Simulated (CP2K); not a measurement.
# PM3 run of C2H5BOSe (SMILES C[Se]B1CO1)

Aim: the energy difference between two shapes of C2H5BOSe at PM3, from 2 runs. 

Program for the calculation: CP2K 2026.2.

3 further runs of the same task are left out: 3 set aside as unsound or not needed.

## 1. The system as given

C2H5BOSe: 10 atoms, total charge 0, spin state singlet. SMILES: `C[Se]B1CO1`. The shape comes from a force field and isn't a relaxed structure. This is one conformer, not always the lowest.

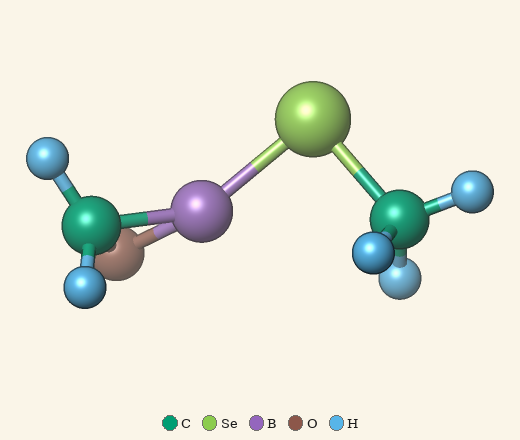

The structure, seen from a chosen angle (carbon teal, selenium green, boron purple, oxygen brown, hydrogen blue).

## 2. A single-point energy at PM3

job.inp reads:

```
&FORCE_EVAL
  METHOD Quickstep
  &DFT
    &QS
      METHOD PM3
      EPS_DEFAULT 1.0E-10
      &SE
        &COULOMB
          CUTOFF [angstrom] 50
          RC_RANGE [angstrom] 0
        &END COULOMB
        &EXCHANGE
          CUTOFF [angstrom] 50
          RC_RANGE [angstrom] 0
        &END EXCHANGE
      &END SE
    &END QS
    &POISSON
      PERIODIC NONE
      POISSON_SOLVER ANALYTIC
    &END POISSON
    ! self-consistent field
    &SCF
      SCF_GUESS ATOMIC
      EPS_SCF 1.0E-07
      MAX_SCF 100
      ADDED_MOS 2
      &DIAGONALIZATION
        ALGORITHM STANDARD
      &END DIAGONALIZATION
      &MIXING
        METHOD DIRECT_P_MIXING
        ALPHA 0.4
      &END MIXING
    &END SCF
    &PRINT
      &MOMENTS
        PERIODIC F
        REFERENCE COM
        MAX_MOMENT 1
      &END MOMENTS
      &MO ON
        ENERGIES T
        OCCUPATION_NUMBERS T
        NDIGITS 6
        &EACH
          QS_SCF 0
        &END EACH
        ADD_LAST NUMERIC
      &END MO
      &HIRSHFELD OFF
      &END HIRSHFELD
    &END PRINT
  &END DFT
  &SUBSYS
    ! vacuum box
    &CELL
      ABC 14.4 14.6 12.4
      PERIODIC NONE
    &END CELL
    &COORD
      SCALED T
      C    0.40370486   0.39254795   0.47971774
      Se   0.49443403   0.40565068   0.59048387
      B    0.56039236   0.50407534   0.50699194
      C    0.60707292   0.60469178   0.51737097
      O    0.65107292   0.53958219   0.45891935
      H    0.34892708   0.34393151   0.50270161
      H    0.43478819   0.37517123   0.40167742
      H    0.36687847   0.46338356   0.46800806
      H    0.63673958   0.62263014   0.59832258
      H    0.56950347   0.65606849   0.46645161
    &END COORD
  &END SUBSYS
&END FORCE_EVAL

&GLOBAL
  PROJECT_NAME job
  RUN_TYPE ENERGY
  PRINT_LEVEL MEDIUM
&END GLOBAL
```

Started as:

```
$ OMP_NUM_THREADS=1 cp2k.psmp -i job.inp -o job.out
```

The log of the run:

```text
CP2K| version string:                                       CP2K version 2026.2
[...]
 GLOBAL| Method name                                                        CP2K
[...]
 GLOBAL| Run type                                                         ENERGY
[...]
                             - Atoms:                                         10
[...]
                             - Spherical basis functions:                     25
[...]
 Number of electrons:                                                         28
[...]
     1 P_Mix/Diag. 0.40E+00    0.0     0.78795050       -25.4181886512 -2.54E+01
[...]
    50 DIIS/Diag.  0.84E-07    0.0     0.00000010       -31.6193169311 -4.97E-14
  *** SCF run converged in    50 steps ***
  Core-core repulsion energy [eV]:                           1716.74557138090586
  Core Hamiltonian energy [eV]:                             -1349.32399213211852
  Two-electron integral energy [eV]:                        -2455.65389908375710
  Electronic energy [eV]:                                   -2577.15094167399729
  Total energy [eV]:                                         -860.40537029309121
  Atomic reference energy [eV]:                               858.99295590550048
  Heat of formation [kcal/mol]:                               -32.57105212409589
[...]
 SE_DIPOLE| Moment [Debye]          0.71443324      -3.08968091       1.61185355
 SE_DIPOLE| Derivative [a.u.]       0.00000000       0.00000000       0.00000000
 ENERGY| Total FORCE_EVAL ( QS ) energy [hartree]            -31.619316931056616
[...]
```

It took 0.55 s on 1 thread of Arm Neoverse N1, shared host; peak memory 0.13 GiB.

## 3. The distorted shape, same level

job.inp reads:

```
&FORCE_EVAL
    METHOD QS
    &DFT
        CHARGE 0
        MULTIPLICITY 1
        &QS
            METHOD PM3
            EPS_DEFAULT 1.0E-10
            &SE
                &COULOMB
                    CUTOFF [angstrom] 50
                    RC_RANGE [angstrom] 0
                &END
                &EXCHANGE
                    CUTOFF [angstrom] 50
                    RC_RANGE [angstrom] 0
                &END
            &END
        &END
        &POISSON
            PERIODIC NONE
            POISSON_SOLVER ANALYTIC
        &END
        &SCF
            SCF_GUESS ATOMIC
            EPS_SCF 1.0E-07
            MAX_SCF 100
            ADDED_MOS 2
            &DIAGONALIZATION
                ALGORITHM STANDARD
            &END
            &MIXING
                METHOD DIRECT_P_MIXING
                ALPHA 0.4
            &END
        &END
        &PRINT
            &MOMENTS
                PERIODIC F
                REFERENCE COM
                MAX_MOMENT 1
            &END
            &MO ON
                ENERGIES T
                OCCUPATION_NUMBERS T
                NDIGITS 6
                &EACH
                    QS_SCF 0
                &END
                ADD_LAST NUMERIC
            &END
            &HIRSHFELD OFF
            &END
        &END
    &END
    &SUBSYS
        # vacuum box
        &CELL
            ABC [angstrom] 14.2 14.6 12.4
            PERIODIC NONE
        &END
        &COORD
            SCALED T
            C    0.40528746   0.39753849   0.47616089
            Se   0.49748535   0.40866630   0.59073452
            B    0.56738768   0.50686973   0.50186839
            C    0.61018218   0.60366733   0.51674363
            O    0.64345232   0.54435637   0.45826847
            H    0.35036704   0.34368342   0.50062629
            H    0.43696077   0.37893596   0.40446177
            H    0.36770289   0.46632192   0.46474016
            H    0.64963296   0.62315301   0.59553823
            H    0.57113035   0.65631658   0.46392500
        &END
    &END
&END

&GLOBAL
    PROJECT_NAME job
    RUN_TYPE ENERGY
    PRINT_LEVEL MEDIUM
&END
```

Started as:

```
$ OMP_NUM_THREADS=1 cp2k.psmp -i job.inp > job.out 2>&1
```

The log of the run:

```text
CP2K| version string:                                       CP2K version 2026.2
[...]
 GLOBAL| Method name                                                        CP2K
[...]
 GLOBAL| Run type                                                         ENERGY
[...]
                             - Atoms:                                         10
[...]
                             - Spherical basis functions:                     25
[...]
 Number of electrons:                                                         28
[...]
     1 P_Mix/Diag. 0.40E+00    0.0     0.76914240       -25.1371483544 -2.51E+01
[...]
    30 DIIS/Diag.  0.13E-06    0.0     0.00000007       -31.5883290338 -1.92E-13
  *** SCF run converged in    30 steps ***
  Core-core repulsion energy [eV]:                           1758.99987773895759
  Core Hamiltonian energy [eV]:                             -1351.97823890513337
  Two-electron integral energy [eV]:                        -2533.16757112045480
  Electronic energy [eV]:                                   -2618.56202446536099
  Total energy [eV]:                                         -859.56214672640317
  Atomic reference energy [eV]:                               858.99295590550048
  Heat of formation [kcal/mol]:                               -13.12585319086259
[...]
 SE_DIPOLE| Moment [Debye]         -0.11587536      -3.13851020       1.87345861
 SE_DIPOLE| Derivative [a.u.]       0.00000000       0.00000000       0.00000000
 ENERGY| Total FORCE_EVAL ( QS ) energy [hartree]            -31.588329033817246
[...]
```

It took 0.47 s on 1 thread of Arm Neoverse N1, shared host; peak memory 0.13 GiB.

## 4. Summary of results

At PM3:

| quantity | value |
| --- | --- |
| first shape: total energy | -31.61932 Eh |
| first shape: dipole moment | 3.56 D |
| first shape: HOMO energy | -8.77 eV |
| first shape: LUMO energy | -1.05 eV |
| first shape: HOMO–LUMO gap | 7.72 eV |
| first shape: heat of formation | -32.6 kcal/mol |
| distorted shape: total energy | -31.58833 Eh |
| distorted shape: dipole moment | 3.66 D |
| distorted shape: HOMO energy | -8.69 eV |
| distorted shape: LUMO energy | -0.92 eV |
| distorted shape: HOMO–LUMO gap | 7.77 eV |
| distorted shape: heat of formation | -13.1 kcal/mol |
| energy change with the atoms displaced | 0.843 eV |

What this shows: With the atoms displaced the energy rises by 0.84 eV (19.4 kcal/mol). The first shape isn't relaxed at this level, so the change isn't measured from a minimum.
